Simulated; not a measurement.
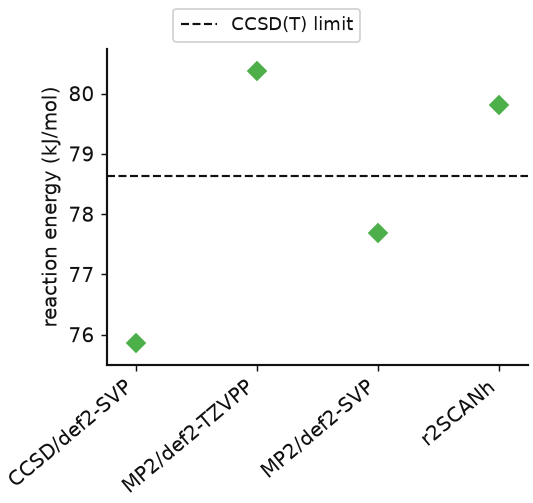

Electronic reaction energy of C₂H₁₀N₂Si (C[Si](C)(N)N) + MgHSF ([F][Mg][SH]) → CH₃FMgS (C[S][Mg][F]) + CH₈N₂Si (C[SiH](N)N) (SMILES in brackets) at several levels (functionals in def2-TZVPP unless a basis is named), isolated molecules at PBE0-D4 triple-zeta geometries, minima by their frequencies, no zero-point or thermal terms. The line is frozen-core CCSD(T) at the basis limit (MP2 extrapolated from triple and quadruple zeta, plus CCSD(T) less MP2 in a smaller set). The distance of CCSD/def2-SVP, MP2/def2-TZVPP and MP2/def2-SVP to the limit includes basis error.

Question: Which level comes closest to the line (CCSD(T) limit), and which misses most?

Answer: Closest MP2/def2-SVP (77.7 kJ/mol), against 78.6 kJ/mol; farthest CCSD/def2-SVP (75.9 kJ/mol).

Question: What do zero-point energy and temperature add?

Answer: Zero-point change 5.1 kJ/mol; at 298.15 K and 1 bar the CCSD(T) limit plus thermal terms gives an enthalpy of reaction of 82.6 and a free energy of 77.9 kJ/mol (harmonic PBE0-D4 modes, ideal gas).

Caveats: outer-core shells are correlated without core-valence functions, which makes the correlated values less sure; one conformer of each flexible molecule.
